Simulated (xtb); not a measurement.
**SiHClF: molecular dynamics**

System: SiHClF, multiplicity 2, SMILES F[SiH]Cl.
Method: GFN2-xTB, ALPB solvent acetonitrile (xtb 6.7.1 later snapshot).

The run did not end well. The geometry comes from this level: GFN2-xTB.

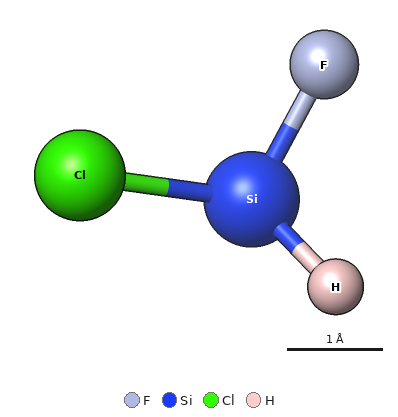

The structure as given in the input (ball-and-stick view, seen at a tilt). Bond lengths as drawn: Cl–Si 2.01 Å, F–Si 1.62 Å and H–Si 1.45 Å.

Outcome

| quantity | value |
| --- | --- |
| outcome | not converged |
| trajectory | 3 frames kept, 40 fs |
| electrons treated | 19 |
| potential energy (first step) | −11.564425 hartree |
| dispersion energy (first step) | −0.001954 hartree |
| solvation energy (first step) | −0.000590 hartree |
| basis functions (first step) | 25 |
| hardware | 1 thread of Arm Neoverse V1, 24 GiB of memory available, shared host |
| peak memory | 0.077 GiB |

Some settings of this run were drawn to be unusual or wrong (hydrogen_mass set to 1; max_iter set to 50; md_dump set to 20; md_temperature set to 100; md_time set to 0.2; nvt set to false; shake set to 0; task set to md (from optfreq); time_step set to 20). The run did not converge. Its last values are not results.

Input file (struc.tmol)
```
$coord
     -1.876403555447     -0.646872149721      2.007834007415  f
     -0.387185985675     -0.421805768278     -0.656566444740  si
      3.274196175310     -1.032999888765      0.142617630626  cl
     -1.010606634189      2.101677806764     -1.493885193300  h
$end
```

File xcontrol
```
$md
   temp=100
   time=0.2
   step=20
   dump=20
   hmass=1
   shake=0
   nvt=false
$scc
   maxiterations=50
$end
```

Launched with:
```bash
xtb struc.tmol --gfn 2 --md --alpb acetonitrile -u 1 --input xcontrol > struc.out 2> xtb.err
```

The program's output
```
* xtb version 6.7.1
   ID    Z sym.   atoms
    1    9 f      1
    2   14 si     2
    3   17 cl     3
    4    1 h      4

           -------------------------------------------------
          |                Calculation Setup                |
           -------------------------------------------------

          program call               : xtb struc.tmol --gfn 2 --md --alpb acetonitrile -u 1 --input xcontrol
          coordinate file            : struc.tmol
          omp threads                :                     1

           -------------------------------------------------
          |                 G F N 2 - x T B                 |
           -------------------------------------------------

      * Hamiltonian:
        H0-scaling (s, p, d)           1.850000    2.230000    2.230000
        zeta-weighting                 0.500000
      * Dispersion:
        s8                             2.700000
        a1                             0.520000
        a2                             5.000000
        s9                             5.000000
      * Repulsion:
        kExp                           1.500000    1.000000
        rExp                           1.000000
      * Coulomb:
        alpha                          2.000000
        third order                    shell-resolved
        anisotropic                    true
        a3                             3.000000
        a5                             4.000000
        cn-shift                       1.200000
        cn-exp                         4.000000
        max-rad                        5.000000

      * Solvation model:               ALPB
        Solvent                        acetonitrile
        Parameter file                 internal GFN2-xTB/ALPB
        Dielectric constant                3.7500E+01
        Reference state                gsolv [1 M gas/solution]
        Free energy shift                  5.1987E-03 Eh       3.2622E+00 kcal/mol
        Temperature                        1.0000E+02 K
        Density                            7.8600E-01 kg/L
        Solvent mass                       4.1050E+01 g/mol
        Interaction kernel             P16
        Born radius scaling (c1)           1.7214E+00
        Born radii integrator          GBOBC
        Born offset                        0.0000E+00 a0       0.0000E+00 AA
        H-bond correction              true
        Ion screening                  false
        Surface tension                    1.0000E-05 Eh       1.5569E+01 dyn/cm
        Grid points                               230 per atom

          ...................................................
          :                      SETUP                      :
          :.................................................:
          :  # basis functions                  25          :
          :  # atomic orbitals                  23          :
          :  # shells                            9          :
          :  # electrons                        19          :
          :  max. iterations                    50          :
          :  Hamiltonian                  GFN2-xTB          :
          :  restarted?                      false          :
          :  GBSA solvation                   true          :
          :  PC potential                    false          :
          :  electronic temp.          300.0000000     K    :
          :  accuracy                    1.0000000          :
          :  -> integral cutoff          0.2500000E+02      :
          :  -> integral neglect         0.1000000E-07      :
          :  -> SCF convergence          0.1000000E-05 Eh   :
          :  -> wf. convergence          0.1000000E-03 e    :
          :  Broyden damping             0.4000000          :
          :  net charge                          0          :
          :  unpaired electrons                  1          :
          ...................................................

 iter      E             dE          RMSdq      gap      omega  full diag
   1    -11.5806411 -0.115806E+02  0.718E+00    3.36       0.0  T
   2    -11.5912904 -0.106493E-01  0.346E+00    3.42       1.0  T
   3    -11.5927643 -0.147387E-02  0.123E+00    3.53       1.0  T
   4    -11.5928421 -0.778342E-04  0.598E-01    3.56       1.0  T
   5    -11.5927127  0.129429E-03  0.500E-01    3.56       1.0  T
   6    -11.5929247 -0.212049E-03  0.168E-01    3.56       1.0  T
   7    -11.5929587 -0.339086E-04  0.794E-02    3.56       1.0  T
   8    -11.5929433  0.153591E-04  0.156E-01    3.57       1.0  T
   9    -11.5929704 -0.271076E-04  0.504E-02    3.57       1.0  T
  10    -11.5929738 -0.339027E-05  0.143E-02    3.57       3.5  T
  11    -11.5929740 -0.217686E-06  0.438E-03    3.57      11.4  T
  12    -11.5929740 -0.616353E-08  0.409E-03    3.57      12.2  T
  13    -11.5929740 -0.157645E-07  0.223E-03    3.57      22.4  T
  14    -11.5929740 -0.510815E-08  0.547E-04    3.57      91.4  T
  15    -11.5929740 -0.349175E-09  0.132E-04    3.57     380.1  T

   *** convergence criteria satisfied after 15 iterations ***

         #    Occupation            Energy/Eh            Energy/eV
      -------------------------------------------------------------
         1        2.0000           -1.0702285             -29.1224
       ...           ...                  ...                  ...
         4        2.0000           -0.5253255             -14.2948
         5        2.0000           -0.5243764             -14.2690
         6        2.0000           -0.5165461             -14.0559
         7        2.0000           -0.4671902             -12.7129
         8        2.0000           -0.4539460             -12.3525
         9        2.0000           -0.4503226             -12.2539
        10        1.0000           -0.3240499              -8.8178 (HOMO)
        11                         -0.1929272              -5.2498 (LUMO)
        12                         -0.1868094              -5.0833
        13                         -0.1136475              -3.0925
        14                         -0.0474708              -1.2917
        15                         -0.0271158              -0.7379
       ...                                ...                  ...
        23                          0.8644609              23.5232
      -------------------------------------------------------------
                  HL-Gap            0.1311228 Eh            3.5680 eV
             Fermi-level           -0.3228374 Eh           -8.7849 eV

 SCC (total)                   0 d,  0 h,  0 min,  0.003 sec
 SCC setup                      ...        0 min,  0.000 sec (  4.231%)
 Dispersion                     ...        0 min,  0.000 sec (  0.676%)
 classical contributions        ...        0 min,  0.000 sec (  0.146%)
 integral evaluation            ...        0 min,  0.000 sec ( 15.356%)
 iterations                     ...        0 min,  0.002 sec ( 58.416%)
 molecular gradient             ...        0 min,  0.001 sec ( 19.052%)
 printout                       ...        0 min,  0.000 sec (  1.704%)

         :::::::::::::::::::::::::::::::::::::::::::::::::::::
         ::                     SUMMARY                     ::
         :::::::::::::::::::::::::::::::::::::::::::::::::::::
         :: total energy             -11.564424920162 Eh    ::
         :: w/o Gsasa/hb/shift       -11.566218484478 Eh    ::
         :: gradient norm              0.006800928017 Eh/a0 ::
         :: HOMO-LUMO gap              3.568032191425 eV    ::
         ::.................................................::
         :: SCC energy               -11.592973955037 Eh    ::
         :: -> isotropic ES            0.027051162625 Eh    ::
         :: -> anisotropic ES         -0.002561626816 Eh    ::
         :: -> anisotropic XC         -0.000640223066 Eh    ::
         :: -> dispersion             -0.001954189049 Eh    ::
         :: -> Gsolv                  -0.000590388382 Eh    ::
         ::    -> Gelec               -0.002383952698 Eh    ::
         ::    -> Gsasa               -0.003402397799 Eh    ::
         ::    -> Ghb                 -0.000002692636 Eh    ::
         ::    -> Gshift               0.005198654751 Eh    ::
         :: repulsion energy           0.028549034876 Eh    ::
         :: add. restraining           0.000000000000 Eh    ::
         :: total charge               0.000000000000 e     ::
         :::::::::::::::::::::::::::::::::::::::::::::::::::::

           -------------------------------------------------
          |                Property Printout                |
           -------------------------------------------------

    * Orbital Energies and Occupations

         #    Occupation            Energy/Eh            Energy/eV
      -------------------------------------------------------------
         1        2.0000           -1.0702285             -29.1224
         2        2.0000           -0.8498309             -23.1251
         3        2.0000           -0.6568004             -17.8724
         4        2.0000           -0.5253255             -14.2948
         5        2.0000           -0.5243764             -14.2690
         6        2.0000           -0.5165461             -14.0559
         7        2.0000           -0.4671902             -12.7129
         8        2.0000           -0.4539460             -12.3525
         9        2.0000           -0.4503226             -12.2539
        10        1.0000           -0.3240499              -8.8178 (HOMO)
        11                         -0.1929272              -5.2498 (LUMO)
        12                         -0.1868094              -5.0833
        13                         -0.1136475              -3.0925
        14                         -0.0474708              -1.2917
        15                         -0.0271158              -0.7379
        16                          0.0029062               0.0791
        17                          0.0068106               0.1853
        18                          0.0077041               0.2096
        19                          0.0195097               0.5309
        20                          0.0404240               1.1000
        21                          0.4157179              11.3123
       ...                                ...                  ...
        23                          0.8644609              23.5232
      -------------------------------------------------------------
                  HL-Gap            0.1311228 Eh            3.5680 eV
             Fermi-level           -0.3228374 Eh           -8.7849 eV

     #   Z          covCN         q      C6AA      α(0)
     1   9          0.705    -0.273    12.026     4.095
     2  14          2.432     0.487   176.582    29.012
     3  17          0.805    -0.226   106.195    15.764
     4   1          0.923     0.012     2.863     2.646

 Mol. C6AA /au·bohr⁶  :        794.781724
 Mol. C8AA /au·bohr⁸  :      38324.843414
 Mol. α(0) /au        :         51.517375

Wiberg/Mayer (AO) data.
largest (>0.10) Wiberg bond orders for each atom

 ---------------------------------------------------------------------------
     #   Z sym  total        # sym  WBO       # sym  WBO       # sym  WBO
 ---------------------------------------------------------------------------
     1   9      1.191 --     2      1.099
     2  14      3.115 --     3      1.134     1      1.099     4      0.883
     3  17      1.243 --     2      1.134
     4   1      0.994 --     2      0.883
 ---------------------------------------------------------------------------

Topologies differ in total number of bonds
Writing topology from bond orders to xtbtopo.mol

molecular dipole:
                 x           y           z       tot (Debye)
 q only:       -0.430       0.229      -0.917
   full:       -0.014       0.351      -0.590       1.745
molecular quadrupole (traceless):
                xx          xy          yy          xz          yz          zz
 q only:       -2.760       0.734       1.868       1.595       0.729       0.892
  q+dip:       -2.348      -0.226       2.730       2.178       0.084      -0.381
   full:       -1.665       0.076       2.194       2.078      -0.004      -0.529

           -------------------------------------------------
          | TOTAL ENERGY              -11.564424920162 Eh   |
          | GRADIENT NORM               0.006800928017 Eh/α |
          | HOMO-LUMO GAP               3.568032191425 eV   |
           -------------------------------------------------
           -------------------------------------------------
          |               Molecular Dynamics                |
           -------------------------------------------------
 trajectories on xtb.trj or xtb.trj.<n>

 MD time /ps        :    0.20
 dt /fs             :   20.00
 SCC accuracy       :    2.00
 temperature /K     :  100.00
 max steps          :    10
 block length (av.) :   250
 dumpstep(trj) /fs  :   20.00     1
 dumpstep(coords)/fs: 1000.00    50
 H atoms mass (amu) :     1
 # deg. of freedom  :    12
 SHAKE off
         time (ps)    <Epot>      Ekin   <T>   T     Etot       error
      0    0.00      0.00000   0.0067    0.    0.   -11.55777   -0.0000
  -10.808664067827793        51482.573914823530
 MD is unstable, emergency exit
 but still taking it as converged!
 average properties
 Epot               :  -8.6153608859794701
 Epot (accurate SCC):                       NaN
 Ekin               :  0.26078311719399694
 Etot               :  -8.3545777687854734
 T                  :   13724.812153197512
 normal exit of md()
########################################################################
[ERROR] Runtime exception occurred
-2- xtb_calculator_singlepoint: Electronic structure method terminated
-1- scf: Self consistent charge iterator did not converge
########################################################################

------------------------------------------------------------------------
------------------------------------------------------------------------
 total:
 *  cpu-time:     0 d,  0 h,  0 min,  0.025 sec
 * ratio c/w:     1.000 speedup
 SCF:
 *  cpu-time:     0 d,  0 h,  0 min,  0.003 sec
 * ratio c/w:     1.000 speedup
 MD:
 *  cpu-time:     0 d,  0 h,  0 min,  0.014 sec
 * ratio c/w:     1.000 speedup
```

Standard error
```
normal termination of xtb
```

Trajectory as extended XYZ (Å, eV, eV/Å), 3 frames, from step=0 to step=2
```
4
Properties=species:S:1:pos:R:3 step=0 time_fs=0.0 energy=-314.68403
F    -0.9929   -0.3423    1.0625
Si   -0.2049   -0.2232   -0.3474
Cl    1.7326   -0.5466    0.0755
H    -0.5348    1.1122   -0.7905
4
Properties=species:S:1:pos:R:3 step=1 time_fs=20.0 energy=-313.23362
F    -1.0645   -0.2857    1.1579
Si   -0.2620   -0.1672   -0.4303
Cl    1.7022   -0.5057    0.1248
H    -1.0375    1.5542   -1.2479
4
Properties=species:S:1:pos:R:3 step=2 time_fs=40.0 energy=-309.82599
F    -0.8768   -0.2497    0.8751
Si   -0.4032    0.0032   -0.3631
Cl    1.6339   -0.4895    0.1289
H     1.7886   -4.4889    2.0934
```

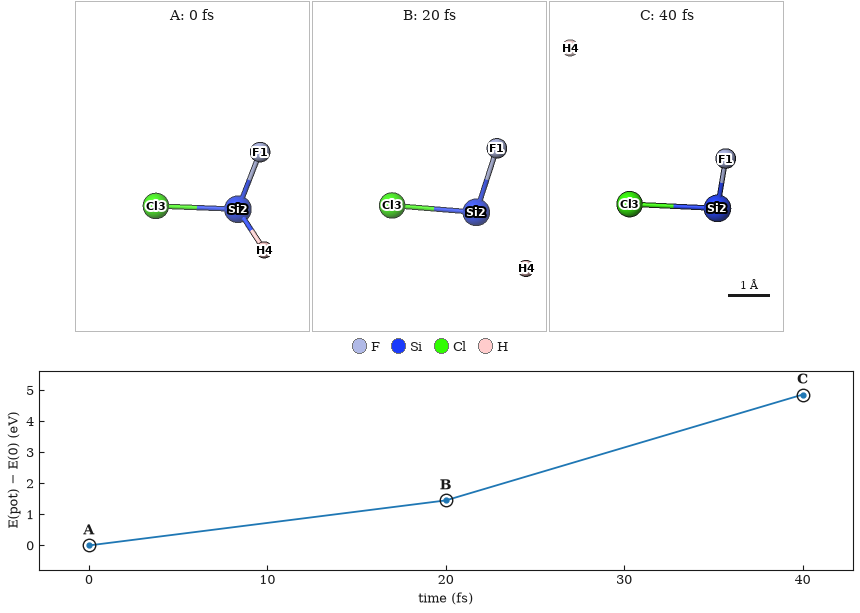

Frames of the molecular dynamics (ball-and-stick, seen at a tilt) above the curves, on which the letters mark them. The trajectory kept here has 3 frames over 40 fs. The potential energy ends 4.858 eV above its first value. After an unweighted best fit of the last frame on the first, the root-mean-square displacement is 1.64 Å.
